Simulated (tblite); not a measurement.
# Run report: CH₈AsGa, geometry relaxation (part 3 of 3)

CH₈AsGa; GFN1-xTB, R-SCC, in an applied electric field (tblite 0.8.0). The atoms were displaced at random from an optimised geometry.

Geometry of the input (Å):
```
C  -0.8646  1.0732  -0.6175
As -0.4809  -0.9066  -0.7004
Ga 1.6026  -0.4622  1.2159
H  0.0069  1.5638  -0.8622
H  -0.9559  1.2244  0.1957
H  -1.6266  1.3658  -1.1853
H  -0.5118  -0.9445  -2.1202
H  -1.8747  -1.2756  -0.4053
H  0.6515  0.0950  2.1749
H  2.3277  0.4913  0.3091
H  2.0175  -2.0247  1.2193
```

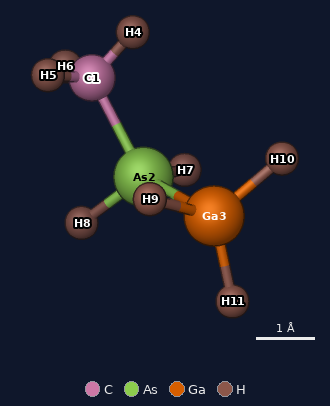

*The geometry at step 184 of the log (ball-and-stick view, seen at a tilt; atoms are numbered from 1 in the order of the input).*

Trajectory as extended XYZ, continued
```
11
Properties=species:S:1:pos:R:3:forces:R:3 step=154 energy=-275.54280
C     0.2190    1.2918   -1.2633    0.0073   0.0064  -0.0209
As    0.4417   -0.5140   -0.5646   -0.0056  -0.0066   0.0056
Ga   -0.5458   -0.8724    1.8188    0.0102   0.0009  -0.0161
H     0.9726    1.9555   -0.8467    0.0214   0.0005   0.0199
H    -0.7530    1.6864   -0.9770   -0.0302   0.0016  -0.0138
H     0.2961    1.3348   -2.3467    0.0148  -0.0031  -0.0051
H     1.8103   -0.7491   -1.0566   -0.0095  -0.0058   0.0118
H    -0.1684   -1.2363   -1.6967   -0.0030   0.0084   0.0077
H    -1.8611   -0.0724    1.5785    0.0021  -0.0084   0.0239
H     0.5471   -0.2046    2.6958   -0.0121   0.0067  -0.0047
H    -0.6668   -2.4199    1.8824    0.0047  -0.0006  -0.0083
11
Properties=species:S:1:pos:R:3:forces:R:3 step=159 energy=-275.54442
C     0.3370    1.2774   -1.2404    0.0176  -0.0460  -0.0028
As    0.4909   -0.5287   -0.5202   -0.0112   0.0108  -0.0183
Ga   -0.7341   -0.8472    1.7472    0.0053   0.0113   0.0096
H     1.0487    1.9393   -0.7523   -0.0073   0.0070   0.0095
H    -0.6608    1.6676   -1.0484    0.0169   0.0098  -0.0374
H     0.5212    1.3148   -2.3113   -0.0012   0.0175   0.0086
H     1.9049   -0.7647   -0.8630   -0.0266  -0.0016  -0.0016
H    -0.0021   -1.2551   -1.7066    0.0152   0.0182   0.0243
H    -2.0137   -0.0424    1.3694    0.0000  -0.0203   0.0193
H     0.2641   -0.1685    2.7246   -0.0051   0.0027  -0.0079
H    -0.8645   -2.3926    1.8251   -0.0035  -0.0093  -0.0034
11
Properties=species:S:1:pos:R:3:forces:R:3 step=164 energy=-275.54833
C     0.4450    1.2665   -1.2378   -0.0944   0.0697  -0.0341
As    0.5253   -0.5173   -0.4614    0.0441  -0.0184  -0.0373
Ga   -0.8926   -0.8323    1.6903   -0.0007  -0.0222   0.0044
H     1.0583    1.9554   -0.6603    0.0060  -0.0048  -0.0377
H    -0.5804    1.6365   -1.1988    0.0701  -0.0158  -0.0182
H     0.7711    1.2986   -2.2767    0.0275  -0.0111   0.0920
H     1.9640   -0.7651   -0.6692   -0.0201   0.0070   0.0188
H     0.1514   -1.2678   -1.6731   -0.0208  -0.0114   0.0054
H    -2.1356   -0.0342    1.2027   -0.0205  -0.0006   0.0159
H     0.0076   -0.1609    2.7619    0.0102   0.0145  -0.0086
H    -1.0224   -2.3795    1.7466   -0.0014  -0.0069  -0.0005
11
Properties=species:S:1:pos:R:3:forces:R:3 step=169 energy=-275.55495
C     0.5122    1.2755   -1.2507   -0.0226  -0.0270  -0.0252
As    0.5097   -0.4969   -0.4383   -0.0758   0.0230   0.0426
Ga   -0.9791   -0.8417    1.6645    0.0043  -0.0060  -0.0061
H     1.0031    1.9906   -0.5941   -0.0144  -0.0028  -0.0096
H    -0.5125    1.6105   -1.3996    0.0210   0.0254   0.0011
H     1.0163    1.2972   -2.2147    0.0058  -0.0093   0.0370
H     1.9525   -0.7553   -0.5200    0.0825  -0.0285  -0.0203
H     0.2147   -1.2714   -1.6558    0.0150   0.0034  -0.0160
H    -2.2279   -0.0769    1.1435   -0.0371  -0.0024   0.0138
H    -0.1270   -0.1400    2.7559    0.0164   0.0168   0.0012
H    -1.0703   -2.3918    1.7333    0.0049   0.0073  -0.0186
11
Properties=species:S:1:pos:R:3:forces:R:3 step=174 energy=-275.55859
C     0.5431    1.2753   -1.2500    0.0274   0.0207  -0.0327
As    0.4644   -0.5005   -0.4504   -0.0005   0.0062  -0.0189
Ga   -1.0111   -0.8391    1.6606    0.0059   0.0078   0.0160
H     0.9583    1.9922   -0.5441   -0.0333  -0.0195   0.0015
H    -0.4561    1.6137   -1.5182    0.0280  -0.0004   0.0142
H     1.1599    1.2963   -2.1460   -0.0233   0.0009   0.0093
H     1.9103   -0.7800   -0.4748    0.0023  -0.0165   0.0142
H     0.2224   -1.2577   -1.6920   -0.0056   0.0029   0.0070
H    -2.2993   -0.1119    1.1816   -0.0019  -0.0030  -0.0064
H    -0.1342   -0.0987    2.7095   -0.0073  -0.0052   0.0008
H    -1.0658   -2.3899    1.7478    0.0083   0.0061  -0.0050
11
Properties=species:S:1:pos:R:3:forces:R:3 step=179 energy=-275.55914
C     0.5484    1.2786   -1.2564    0.0094  -0.0025  -0.0053
As    0.4464   -0.4977   -0.4601   -0.0017   0.0069   0.0060
Ga   -1.0101   -0.8397    1.6649    0.0003   0.0050  -0.0021
H     0.9336    1.9942   -0.5332   -0.0073  -0.0047  -0.0018
H    -0.4435    1.6122   -1.5532    0.0021   0.0080   0.0008
H     1.1910    1.3063   -2.1332   -0.0046  -0.0025   0.0072
H     1.8894   -0.7919   -0.4556    0.0085  -0.0053  -0.0012
H     0.2195   -1.2542   -1.7039   -0.0055  -0.0032  -0.0039
H    -2.3098   -0.1221    1.2028   -0.0010  -0.0063  -0.0024
H    -0.1250   -0.0950    2.7027   -0.0011   0.0028   0.0047
H    -1.0483   -2.3909    1.7494    0.0008   0.0016  -0.0021
11
Properties=species:S:1:pos:R:3:forces:R:3 step=184 energy=-275.55931
C     0.5653    1.2739   -1.2445   -0.0096  -0.0009  -0.0079
As    0.4427   -0.5093   -0.4677    0.0059   0.0002   0.0067
Ga   -1.0261   -0.8302    1.6523   -0.0096   0.0019   0.0045
H     0.9468    1.9766   -0.5070    0.0063   0.0038  -0.0054
H    -0.4201    1.6215   -1.5477    0.0080  -0.0059   0.0003
H     1.2178    1.3063   -2.1138   -0.0035   0.0025   0.0116
H     1.8849   -0.8111   -0.4538   -0.0058  -0.0068   0.0026
H     0.2223   -1.2557   -1.7193   -0.0062   0.0053   0.0017
H    -2.3288   -0.1274    1.1757    0.0038  -0.0036  -0.0082
H    -0.1516   -0.0651    2.6842    0.0041   0.0042   0.0014
H    -1.0614   -2.3796    1.7655    0.0066  -0.0006  -0.0072
11
Properties=species:S:1:pos:R:3:forces:R:3 step=189 energy=-275.55957
C     0.5935    1.2656   -1.2226    0.0061   0.0050   0.0230
As    0.4425   -0.5251   -0.4694   -0.0059   0.0017   0.0089
Ga   -1.0603   -0.8153    1.6287    0.0035   0.0020  -0.0005
H     0.9721    1.9554   -0.4709   -0.0037  -0.0025  -0.0097
H    -0.3856    1.6252   -1.5323    0.0170  -0.0006  -0.0120
H     1.2596    1.3034   -2.0808   -0.0116   0.0022  -0.0062
H     1.8798   -0.8441   -0.4337    0.0093  -0.0025  -0.0032
H     0.2346   -1.2537   -1.7330   -0.0067  -0.0013  -0.0029
H    -2.3571   -0.1341    1.1084   -0.0056  -0.0040  -0.0011
H    -0.2054   -0.0159    2.6516   -0.0034   0.0003   0.0054
H    -1.0820   -2.3616    1.7781    0.0010  -0.0004  -0.0017
11
Properties=species:S:1:pos:R:3:forces:R:3 step=195 energy=-275.55993
C     0.6228    1.2614   -1.2070   -0.0001  -0.0006  -0.0331
As    0.4545   -0.5297   -0.4576   -0.0035   0.0089   0.0062
Ga   -1.0922   -0.8057    1.6095    0.0009   0.0047   0.0054
H     0.9852    1.9542   -0.4502   -0.0026  -0.0073  -0.0164
H    -0.3496    1.6179   -1.5413    0.0122   0.0041   0.0165
H     1.3023    1.2981   -2.0558   -0.0022  -0.0017   0.0297
H     1.8883   -0.8660   -0.4193    0.0029   0.0026  -0.0032
H     0.2405   -1.2501   -1.7248   -0.0021  -0.0044  -0.0008
H    -2.3806   -0.1455    1.0423   -0.0015  -0.0019   0.0041
H    -0.2735    0.0149    2.6460   -0.0077  -0.0016  -0.0044
H    -1.1059   -2.3497    1.7823    0.0037  -0.0029  -0.0039
11
Properties=species:S:1:pos:R:3:forces:R:3 step=200 energy=-275.56019
C     0.6420    1.2600   -1.2049    0.0009  -0.0018  -0.0001
As    0.4523   -0.5270   -0.4518   -0.0006  -0.0020  -0.0047
Ga   -1.1105   -0.8014    1.6030   -0.0002  -0.0016   0.0006
H     0.9764    1.9563   -0.4389    0.0050   0.0013  -0.0047
H    -0.3185    1.6146   -1.5726    0.0029   0.0026   0.0004
H     1.3525    1.2941   -2.0269   -0.0011   0.0005  -0.0017
H     1.8831   -0.8776   -0.4105   -0.0070   0.0013   0.0010
H     0.2329   -1.2492   -1.7178    0.0039   0.0029   0.0050
H    -2.4010   -0.1579    1.0213    0.0007  -0.0040   0.0035
H    -0.3108    0.0328    2.6427   -0.0036   0.0009   0.0005
H    -1.1065   -2.3451    1.7805   -0.0009  -0.0001   0.0001
11
Properties=species:S:1:pos:R:3:forces:R:3 step=205 energy=-275.56029
C     0.6579    1.2596   -1.2012   -0.0096  -0.0148   0.0057
As    0.4528   -0.5262   -0.4473    0.0035   0.0036  -0.0117
Ga   -1.1287   -0.8005    1.5948    0.0076   0.0029   0.0016
H     0.9859    1.9550   -0.4323    0.0106   0.0109   0.0037
H    -0.2975    1.6169   -1.5791   -0.0016   0.0043  -0.0015
H     1.3768    1.2913   -2.0158    0.0014  -0.0063  -0.0014
H     1.8816   -0.8836   -0.3952   -0.0047   0.0004   0.0029
H     0.2405   -1.2473   -1.7149    0.0023  -0.0021   0.0016
H    -2.4173   -0.1739    0.9927   -0.0077   0.0006   0.0031
H    -0.3453    0.0506    2.6333   -0.0060   0.0006   0.0018
H    -1.1150   -2.3421    1.7892    0.0042  -0.0003  -0.0057
11
Properties=species:S:1:pos:R:3:forces:R:3 step=210 energy=-275.56097
C     0.7729    1.2487   -1.1650    0.0047  -0.0019   0.0129
As    0.4603   -0.5214   -0.4086    0.0158   0.0069  -0.0080
Ga   -1.2695   -0.7799    1.5144    0.0009   0.0150  -0.0019
H     1.1023    1.9378   -0.3903   -0.0106  -0.0063   0.0057
H    -0.1487    1.6448   -1.5862    0.0099  -0.0030   0.0026
H     1.5274    1.2400   -1.9477   -0.0080  -0.0082  -0.0106
H     1.8721   -0.9168   -0.2487   -0.0156   0.0045  -0.0008
H     0.3221   -1.2511   -1.6815    0.0005  -0.0031   0.0051
H    -2.5361   -0.2551    0.7821   -0.0019   0.0010   0.0059
H    -0.6187    0.1606    2.5681   -0.0055  -0.0049  -0.0035
H    -1.1924   -2.3078    1.7876    0.0097  -0.0001  -0.0075
11
Properties=species:S:1:pos:R:3:forces:R:3 step=215 energy=-275.56118
C     0.7863    1.2467   -1.1622   -0.0010  -0.0004   0.0018
As    0.4585   -0.5185   -0.4044    0.0000  -0.0001   0.0001
Ga   -1.2849   -0.7751    1.5032    0.0009  -0.0014  -0.0006
H     1.1158    1.9337   -0.3859    0.0007   0.0003   0.0000
H    -0.1306    1.6487   -1.5874   -0.0016   0.0012  -0.0008
H     1.5424    1.2313   -1.9431    0.0015  -0.0005  -0.0028
H     1.8658   -0.9172   -0.2248    0.0014  -0.0012   0.0011
H     0.3337   -1.2555   -1.6742   -0.0003  -0.0007  -0.0006
H    -2.5515   -0.2576    0.7670   -0.0039   0.0012  -0.0002
H    -0.6472    0.1665    2.5627    0.0013   0.0023   0.0028
H    -1.1966   -2.3032    1.7731    0.0010  -0.0007  -0.0008
```

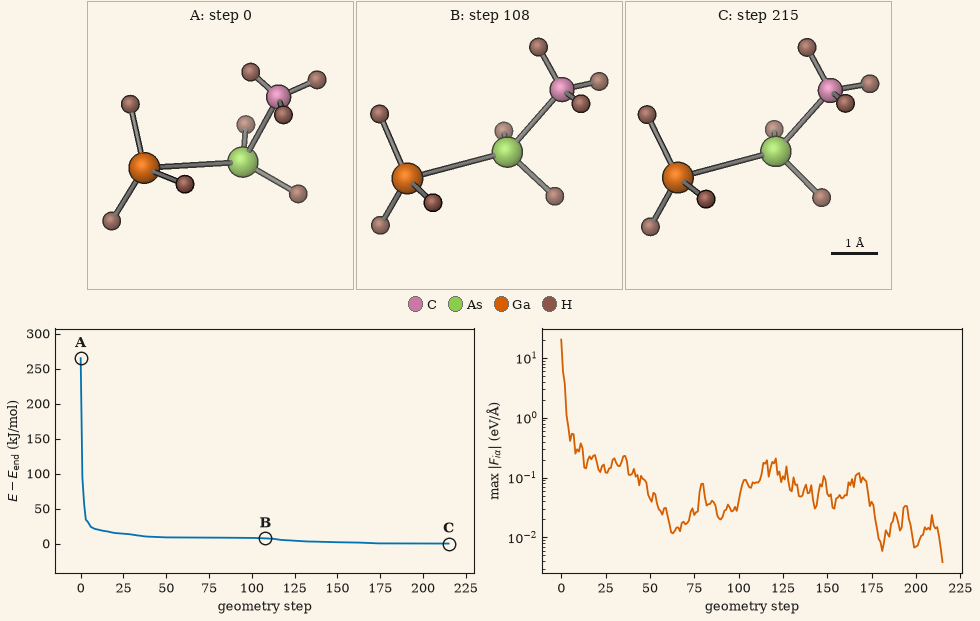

*Frames of the relaxation (ball-and-stick view, seen at a tilt) above the curves, on which the letters mark them (steps are counted from 0).*

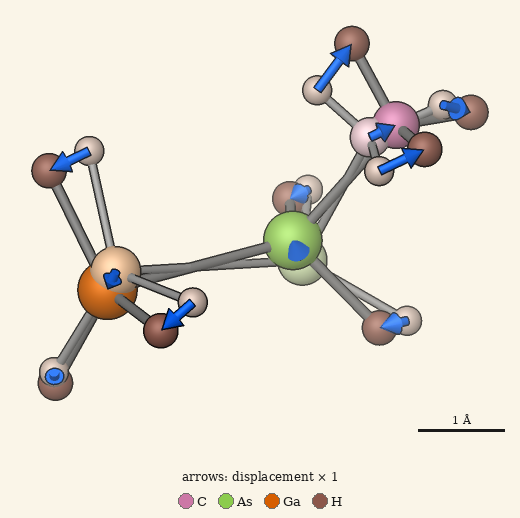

*Start (faint) and end (solid) with the displacements as blue arrows, at true length (ball-and-stick view, seen at a tilt). The two geometries are laid on each other by the best rigid fit.*

H5 moves most after the best rigid fit: 0.68 Å. Largest moves by element: H 0.68 Å, As 0.47 Å, C 0.34 Å, Ga 0.28 Å. Distances before and after: As2–Ga3 2.865 → 2.597 Å, C1–H5 0.832 → 1.088 Å, C1–H6 0.994 → 1.087 Å, Ga3–H9 1.461 → 1.554 Å. Among the angles that change: C1–As2–Ga3 87.6° → 119.2°, Ga3–As2–H7 133.5° → 121.7°, As2–Ga3–H11 92.2° → 100.7°. The energy falls by 264.9 kJ/mol in 215 geometry steps. Largest force component: 20 eV/Å at the start, 0.0039 eV/Å at the end. (Atoms are counted from 1 in the order of the input.)

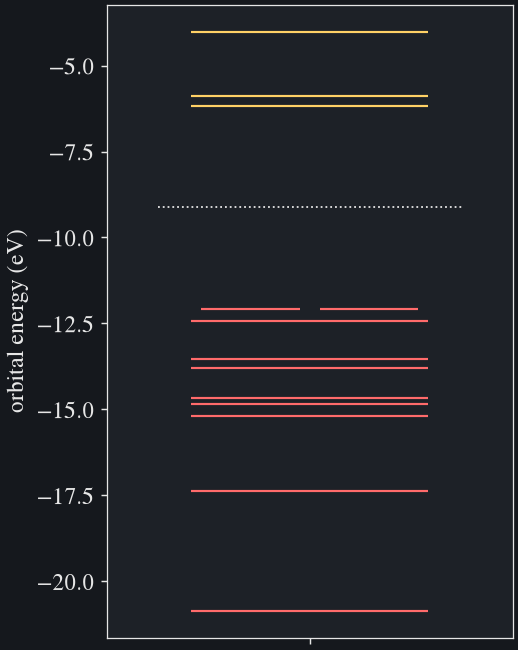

*Orbital energies near the frontier; the dotted line parts filled from empty levels, and levels within 0.02 eV of each other stand side by side.*

Highest filled −12.08 eV, lowest empty −6.16 eV, 5.92 eV apart.

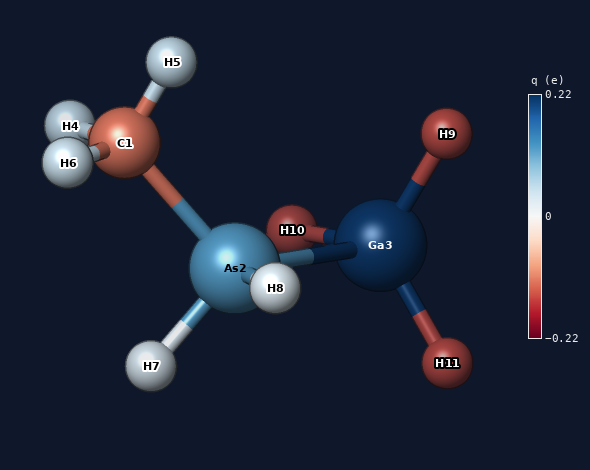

*Mulliken charges, as the colour of each atom (ball-and-stick view, seen at a tilt; atoms are numbered from 1 in the order of the input).*

By element: C −0.12, As +0.12, Ga +0.21 and H −0.14 to +0.05 e.

Summary

| quantity | value |
| --- | --- |
| outcome | converged |
| total energy | −10.126686 hartree |
| basis functions | 38 |
| largest force | 0.004 eV/Å |
| HOMO | −12.08 eV |
| LUMO | −6.16 eV |
| dipole moment | 5.60 D |
| wall time | 1.4 s |
| peak memory | 0.11 GiB |

Settings noted for this run: accuracy; field.

Hardware used: one thread of Intel Xeon 6975P-C (Granite Rapids). The host was shared with other jobs.
